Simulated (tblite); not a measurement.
## Run report: C4H10FSi, geometry relaxation (part 1 of 4)

- system: C4H10FSi, multiplicity 2, SMILES FCC[CH]C[SiH3]
- method: GFN2-xTB geometry optimisation, gas phase (tblite 0.8.0)

It belongs to a series of runs on one base structure; here: H removed from sp3 C.

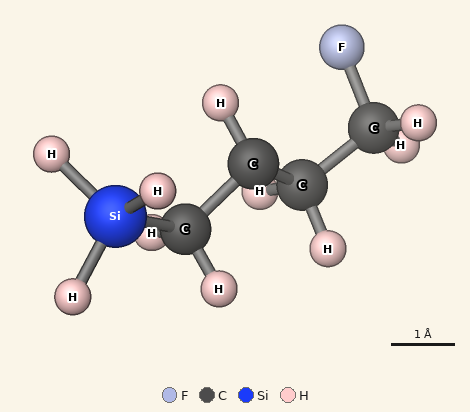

**Figure 1.** The structure as given in the input (ball-and-stick view, seen at a tilt). Bond lengths as drawn: C–C 1.50 to 1.52 Å, C–F 1.41 Å, C–H 1.10 to 1.13 Å, C–Si 1.84 Å and H–Si 1.48 to 1.49 Å.

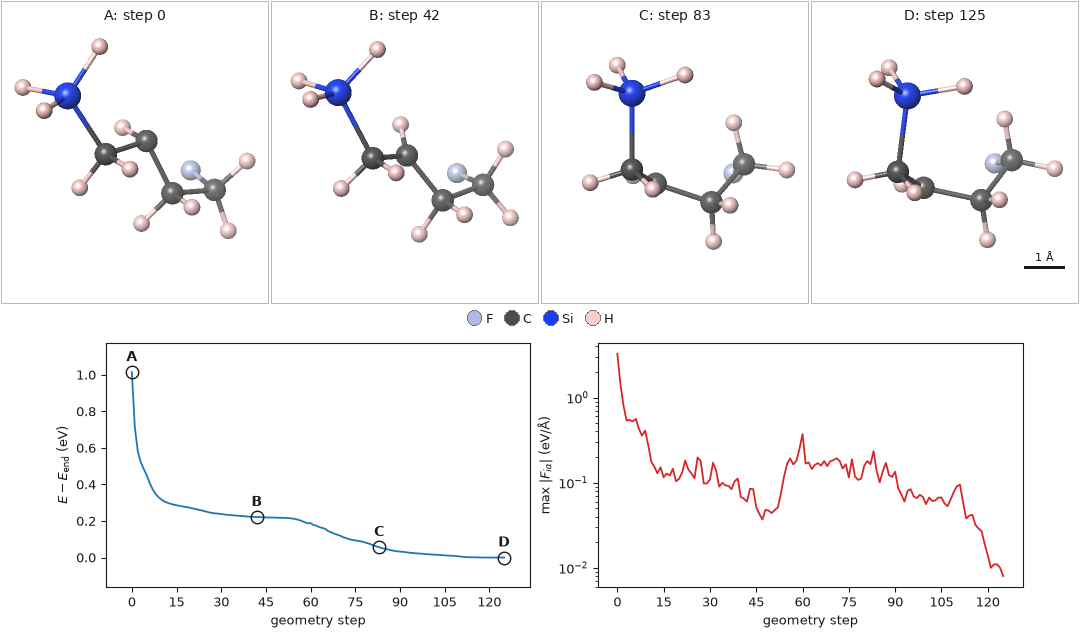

**Figure 2.** Frames of the relaxation (ball-and-stick view, seen at a tilt) above the curves, on which the letters mark them (steps are counted from 0).

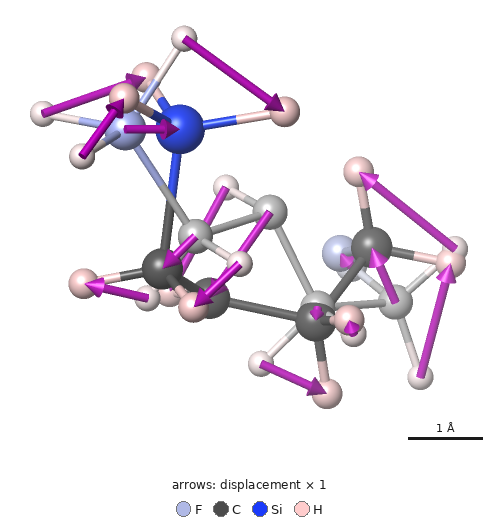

**Figure 3.** Start (faint) and end (solid) with the displacements as pink arrows, at true length (ball-and-stick view, seen at a tilt). The two geometries are laid on each other by the best rigid fit. Over 125 geometry steps the energy falls by 1.015 eV. Largest force component: 3.3 eV/Å at the start, 0.008 eV/Å at the end. The largest move after the best rigid fit is that of H8, 1.72 Å. Largest moves by element: H 1.72 Å, C 1.44 Å, Si 0.80 Å, F 0.28 Å. Among the contacts that change: C5–Si6 1.839 → 1.937 Å, C4–C5 1.522 → 1.459 Å, C4–H11 1.130 → 1.076 Å, F1–C2 1.408 → 1.373 Å. Among the angles that change: C3–C4–C5 105.0° → 122.6°, C5–C4–H11 105.9° → 119.2°, C3–C4–H11 108.2° → 117.4°. (Atoms are counted from 1 in the order of the input.)

The input and output of the run follow.

Input:
```
{"job": {"kind": "relax", "xc": "GFN2-xTB", "basis": "xTB"}, "charge": 0, "multiplicity": 2}
F     -2.602600    -1.210600     1.395600
C     -2.611500    -0.053100     0.593500
C     -1.304800     0.010400    -0.143100
C     -0.097500     0.079200     0.737900
C      1.085800     0.137300    -0.218000
Si     2.716400     0.217900     0.628800
H     -3.423300    -0.200900    -0.138200
H     -2.766700     0.789900     1.302300
H     -1.300500     0.952500    -0.751400
H     -1.191400    -0.810900    -0.876900
H     -0.003300    -0.904500     1.286400
H      1.018300    -0.700500    -0.957400
H      0.947400     1.083600    -0.783200
H      3.105200    -1.173900     0.983700
H      2.729800     1.078600     1.831300
H      3.691100     0.714100    -0.367800
```

The first line tells a small driver script what to run in tblite; the rest is the geometry in Å.

Run as:
```bash
OMP_NUM_THREADS=1 python <driver script> task.json out
```

Log:
```
step      E/eV     max force
  0    -544.54153    3.773
  1    -544.84306    2.049
  2    -544.97525    0.806
  3    -545.03389    0.544
  4    -545.07135    0.651
  5    -545.10543    0.681
  6    -545.14868    0.572
  7    -545.18246    0.597
  8    -545.20782    0.455
  9    -545.22619    0.447
 10    -545.23992    0.319
 11    -545.24957    0.253
 12    -545.25645    0.231
 13    -545.26194    0.165
 14    -545.26653    0.169
 15    -545.27002    0.121
 16    -545.27304    0.148
 17    -545.27616    0.134
 18    -545.27921    0.159
 19    -545.28219    0.143
 20    -545.28562    0.135
 21    -545.28947    0.138
 22    -545.29317    0.189
 23    -545.29669    0.182
 24    -545.30054    0.167
 25    -545.30486    0.153
 26    -545.30913    0.208
 27    -545.31238    0.183
 28    -545.31440    0.108
 29    -545.31602    0.110
 30    -545.31796    0.139
 31    -545.32013    0.173
 32    -545.32213    0.142
 33    -545.32371    0.096
 34    -545.32510    0.113
 35    -545.32651    0.095
 36    -545.32781    0.097
 37    -545.32903    0.090
 38    -545.33036    0.107
 39    -545.33180    0.119
 40    -545.33299    0.076
 41    -545.33380    0.080
 42    -545.33444    0.073
 43    -545.33517    0.087
 44    -545.33595    0.086
 45    -545.33657    0.055
 46    -545.33694    0.051
 47    -545.33723    0.049
 48    -545.33759    0.050
 49    -545.33810    0.052
 50    -545.33865    0.071
 51    -545.33919    0.072
 52    -545.33983    0.061
 53    -545.34089    0.083
 54    -545.34279    0.125
 55    -545.34587    0.173
 56    -545.35000    0.195
 57    -545.35555    0.184
 58    -545.36233    0.212
 59    -545.36847    0.305
 60    -545.36795    0.485
 61    -545.37869    0.199
 62    -545.38185    0.222
 63    -545.39021    0.168
 64    -545.39416    0.207
 65    -545.39998    0.208
 66    -545.41287    0.221
 67    -545.41799    0.255
 68    -545.42591    0.219
 69    -545.43118    0.209
 70    -545.43702    0.194
 71    -545.44514    0.245
 72    -545.45006    0.244
 73    -545.45562    0.192
 74    -545.45939    0.205
 75    -545.46274    0.133
 76    -545.46449    0.229
 77    -545.46851    0.136
 78    -545.47178    0.125
 79    -545.47739    0.136
 80    -545.48239    0.206
 81    -545.48881    0.230
 82    -545.49521    0.213
 83    -545.49921    0.311
 84    -545.50533    0.143
 85    -545.50813    0.111
 86    -545.51214    0.138
 87    -545.51595    0.178
 88    -545.51967    0.149
 89    -545.52188    0.133
 90    -545.52325    0.168
 91    -545.52500    0.121
 92    -545.52723    0.093
 93    -545.52949    0.084
 94    -545.53091    0.105
 95    -545.53241    0.085
 96    -545.53354    0.083
 97    -545.53476    0.075
 98    -545.53627    0.085
 99    -545.53773    0.071
100    -545.53884    0.070
101    -545.53968    0.096
102    -545.54047    0.071
103    -545.54152    0.075
104    -545.54288    0.082
105    -545.54416    0.078
106    -545.54507    0.062
107    -545.54579    0.070
108    -545.54666    0.086
109    -545.54803    0.102
110    -545.55003    0.121
111    -545.55217    0.110
112    -545.55359    0.086
113    -545.55424    0.046
114    -545.55464    0.057
115    -545.55498    0.048
116    -545.55538    0.041
117    -545.55567    0.033
118    -545.55590    0.029
119    -545.55605    0.023
120    -545.55613    0.019
121    -545.55616    0.010
122    -545.55618    0.012
123    -545.55620    0.012
124    -545.55622    0.011
125    -545.55624    0.010
```

Trajectory as extended XYZ (Å, eV, eV/Å), 50 of the 126 frames kept, from step=0 to step=125:
```
16
Properties=species:S:1:pos:R:3:forces:R:3 step=0 energy=-544.54153
F    -2.6026   -1.2106    1.3956   -0.2220   0.5950  -0.3680
C    -2.6115   -0.0531    0.5935   -0.3340  -0.9250   0.5540
C    -1.3048    0.0104   -0.1431   -0.0090   1.8190  -0.3230
C    -0.0975    0.0792    0.7379    0.9030  -3.2870  -1.6180
C     1.0858    0.1373   -0.2180   -1.2580   1.1130  -0.2140
Si    2.7164    0.2179    0.6288    1.7000  -0.3550   0.6520
H    -3.4233   -0.2009   -0.1382   -0.0810   0.2450   0.4840
H    -2.7667    0.7899    1.3023   -0.0060  -0.4300  -0.5710
H    -1.3005    0.9525   -0.7514   -0.2600  -0.5340   0.2230
H    -1.1914   -0.8109   -0.8769   -0.2480   0.0620   0.4320
H    -0.0033   -0.9045    1.2864   -0.2390   1.4480   0.3900
H     1.0183   -0.7005   -0.9574    0.1350   0.5600   0.5480
H     0.9474    1.0836   -0.7832    0.1310  -0.4780  -0.1190
H     3.1052   -1.1739    0.9837   -0.0560   0.3600   0.0270
H     2.7298    1.0786    1.8313   -0.0830  -0.1700  -0.2990
H     3.6911    0.7141   -0.3678   -0.0750  -0.0240   0.2020
16
Properties=species:S:1:pos:R:3:forces:R:3 step=3 energy=-545.03389
F    -2.6137   -1.1989    1.3874   -0.0730  -0.2410   0.1240
C    -2.6177   -0.0778    0.6057    0.0010   0.0850  -0.0990
C    -1.3154    0.0474   -0.1489   -0.1540  -0.2930  -0.2090
C    -0.0767   -0.0395    0.6479   -0.0450   0.0230   0.0610
C     1.0854    0.1693   -0.2175    0.5380  -0.0440  -0.0660
Si    2.7713    0.2040    0.6453   -0.0540   0.0540  -0.0810
H    -3.4346   -0.1879   -0.1120   -0.2430   0.0710   0.1320
H    -2.7714    0.7700    1.2757   -0.1070   0.0670   0.0240
H    -1.3162    0.9524   -0.7513   -0.1640   0.2040  -0.0180
H    -1.2163   -0.7974   -0.8530   -0.4830  -0.0180  -0.1740
H    -0.0133   -0.8636    1.3295   -0.0540  -0.0230   0.4760
H     1.0356   -0.6678   -0.9340    0.4910   0.1240  -0.1680
H     0.9475    1.0776   -0.8001   -0.0080   0.1280  -0.1440
H     3.1070   -1.1653    0.9899    0.1280  -0.1910   0.1540
H     2.7268    1.0714    1.8191    0.0150  -0.0040   0.0100
H     3.6943    0.7150   -0.3601    0.2120   0.0600  -0.0240
16
Properties=species:S:1:pos:R:3:forces:R:3 step=5 energy=-545.10543
F    -2.6228   -1.2098    1.3918   -0.0370   0.0180  -0.0470
C    -2.6212   -0.0816    0.6048   -0.1290  -0.0430   0.1080
C    -1.3276    0.0403   -0.1625    0.0970  -0.0310  -0.0310
C    -0.0719   -0.0791    0.6170    0.0620   0.2160   0.3340
C     1.1174    0.1773   -0.2208   -0.3420  -0.0500  -0.0510
Si    2.7891    0.2017    0.6459    0.0680  -0.0130  -0.0060
H    -3.4562   -0.1784   -0.0929   -0.1780  -0.0110   0.0400
H    -2.7804    0.7673    1.2681   -0.0220   0.0990   0.1580
H    -1.3335    0.9661   -0.7521   -0.0900  -0.1060   0.1310
H    -1.2605   -0.7953   -0.8594   -0.3890  -0.2340  -0.5080
H    -0.0208   -0.8492    1.3776   -0.0300   0.2570  -0.0410
H     1.0784   -0.6477   -0.9389    0.5250  -0.0770  -0.3670
H     0.9476    1.0836   -0.8153    0.1020  -0.0450   0.1100
H     3.1168   -1.1746    1.0030    0.1010  -0.0440   0.0970
H     2.7271    1.0687    1.8158    0.0440   0.0300   0.0710
H     3.7111    0.7196   -0.3587    0.2160   0.0310   0.0040
16
Properties=species:S:1:pos:R:3:forces:R:3 step=8 energy=-545.20782
F    -2.6420   -1.2223    1.3927   -0.0490   0.1220  -0.0270
C    -2.6401   -0.0870    0.6139   -0.0350   0.0130   0.0590
C    -1.3429    0.0138   -0.1823   -0.1910  -0.0470   0.0570
C    -0.0687   -0.1068    0.5953   -0.1730  -0.0030  -0.3580
C     1.1330    0.1739   -0.2296   -0.1080  -0.1700  -0.0070
Si    2.8188    0.1968    0.6449   -0.0440  -0.0040   0.0400
H    -3.5066   -0.1664   -0.0573    0.0810  -0.0330   0.0370
H    -2.7934    0.7710    1.2774    0.1340  -0.0930   0.1150
H    -1.3685    0.9682   -0.7359    0.0460  -0.3020   0.1010
H    -1.3720   -0.8086   -0.9244    0.0400   0.1850  -0.0030
H    -0.0337   -0.7936    1.4385    0.0330   0.3230  -0.3190
H     1.2062   -0.6239   -0.9891    0.0510   0.0190  -0.0400
H     0.9603    1.0869   -0.8208    0.0750  -0.1180   0.2210
H     3.1444   -1.1881    1.0335    0.0370   0.2220  -0.0280
H     2.7349    1.0673    1.8185    0.0830  -0.0240  -0.0090
H     3.7627    0.7279   -0.3519    0.0220  -0.0890   0.1610
16
Properties=species:S:1:pos:R:3:forces:R:3 step=10 energy=-545.23992
F    -2.6513   -1.2192    1.3923   -0.0620  -0.0950   0.1420
C    -2.6489   -0.0871    0.6210    0.0180   0.0190   0.0020
C    -1.3597    0.0003   -0.1852   -0.1440  -0.0680  -0.0680
C    -0.0797   -0.1102    0.5702   -0.0630  -0.1450  -0.2770
C     1.1293    0.1597   -0.2336    0.2540  -0.0660  -0.0490
Si    2.8223    0.1959    0.6468   -0.1580   0.0630   0.0200
H    -3.5174   -0.1655   -0.0448    0.0200   0.0230   0.0100
H    -2.7877    0.7674    1.2909    0.1160  -0.0460   0.0880
H    -1.3764    0.9489   -0.7244   -0.0260   0.0800  -0.1350
H    -1.4050   -0.8022   -0.9489    0.0650   0.1050   0.0920
H    -0.0354   -0.7542    1.4333   -0.0010   0.0890  -0.0390
H     1.2510   -0.6176   -1.0108   -0.1300  -0.0010   0.0350
H     0.9703    1.0802   -0.8060    0.0370   0.0330   0.0370
H     3.1563   -1.1775    1.0415    0.0490   0.0970  -0.0040
H     2.7436    1.0658    1.8199    0.0600  -0.0010   0.0020
H     3.7811    0.7241   -0.3385   -0.0340  -0.0870   0.1440
16
Properties=species:S:1:pos:R:3:forces:R:3 step=13 energy=-545.26194
F    -2.6675   -1.2261    1.4056   -0.0090  -0.0130   0.0250
C    -2.6561   -0.0916    0.6313    0.0400  -0.0510   0.0470
C    -1.3826   -0.0097   -0.1986    0.1200   0.0770  -0.0660
C    -0.0864   -0.1445    0.5195    0.0820  -0.0250   0.0930
C     1.1449    0.1478   -0.2441   -0.1290   0.0300  -0.0840
Si    2.8181    0.1994    0.6537   -0.0200  -0.0060   0.0680
H    -3.5301   -0.1591   -0.0279   -0.0080   0.0360   0.0500
H    -2.7717    0.7588    1.3096    0.0870  -0.0160   0.0610
H    -1.3923    0.9455   -0.7306   -0.0840   0.0730  -0.0960
H    -1.4374   -0.7926   -0.9667   -0.0370  -0.1120  -0.1150
H    -0.0403   -0.7061    1.4346   -0.0400  -0.0130   0.0040
H     1.2829   -0.6107   -1.0293   -0.0840  -0.0710  -0.0990
H     0.9844    1.0803   -0.7954    0.0540   0.0610  -0.0570
H     3.1736   -1.1617    1.0514    0.0350  -0.0240   0.0360
H     2.7563    1.0662    1.8227    0.0010   0.0770   0.0860
H     3.7964    0.7131   -0.3122   -0.0070  -0.0220   0.0470
16
Properties=species:S:1:pos:R:3:forces:R:3 step=15 energy=-545.27002
F    -2.6754   -1.2315    1.4148    0.0560   0.0480  -0.0800
C    -2.6550   -0.0962    0.6384    0.0760   0.0110  -0.0070
C    -1.3858   -0.0108   -0.2099    0.0180  -0.0170  -0.0140
C    -0.0851   -0.1604    0.5012   -0.0310   0.1160   0.0110
C     1.1471    0.1434   -0.2552   -0.0780   0.0110  -0.0400
Si    2.8117    0.2014    0.6618    0.0280  -0.0410   0.0580
H    -3.5353   -0.1533   -0.0165    0.0360   0.0360   0.1020
H    -2.7565    0.7532    1.3231    0.0820  -0.0480   0.0050
H    -1.4056    0.9506   -0.7424   -0.0490  -0.0870   0.0180
H    -1.4526   -0.7949   -0.9811   -0.0270  -0.0150  -0.0490
H    -0.0453   -0.6872    1.4354   -0.0290  -0.0450   0.0180
H     1.2876   -0.6130   -1.0441   -0.0560   0.0060  -0.0750
H     0.9946    1.0856   -0.7953    0.0200  -0.0080  -0.0640
H     3.1841   -1.1559    1.0584   -0.0010  -0.0270   0.0510
H     2.7623    1.0723    1.8307   -0.0380   0.0510   0.0500
H     3.8016    0.7057   -0.2956   -0.0050   0.0080   0.0180
16
Properties=species:S:1:pos:R:3:forces:R:3 step=18 energy=-545.27921
F    -2.6698   -1.2326    1.4133    0.1060  -0.0730  -0.0390
C    -2.6414   -0.0969    0.6424   -0.0040   0.0240  -0.0090
C    -1.3845   -0.0139   -0.2212   -0.0830  -0.0670   0.0060
C    -0.0882   -0.1481    0.4970   -0.0290   0.0380  -0.0530
C     1.1407    0.1404   -0.2692    0.1460   0.0080   0.0620
Si    2.8009    0.1999    0.6757   -0.0130  -0.0040  -0.0240
H    -3.5301   -0.1434    0.0024   -0.0320   0.0590   0.0380
H    -2.7270    0.7440    1.3378    0.0860   0.0250  -0.0070
H    -1.4206    0.9448   -0.7548   -0.0040  -0.0470  -0.0020
H    -1.4559   -0.8001   -0.9954    0.0040   0.0370   0.0610
H    -0.0526   -0.6857    1.4280   -0.0100   0.0070  -0.0480
H     1.2665   -0.6183   -1.0638   -0.0160   0.0960   0.0480
H     1.0053    1.0893   -0.8046   -0.0160  -0.0560  -0.0510
H     3.1899   -1.1546    1.0698   -0.0440  -0.0080   0.0660
H     2.7602    1.0849    1.8443   -0.0740  -0.0550  -0.0720
H     3.7988    0.6991   -0.2783   -0.0160   0.0180   0.0260
```

Timing: the GFN2-xTB geometry optimisation behind this (16 atoms in its input) took 0.72 s on one thread of Arm Neoverse V1, with a peak memory of 0.18 GiB. The host was shared, so the time is rough.
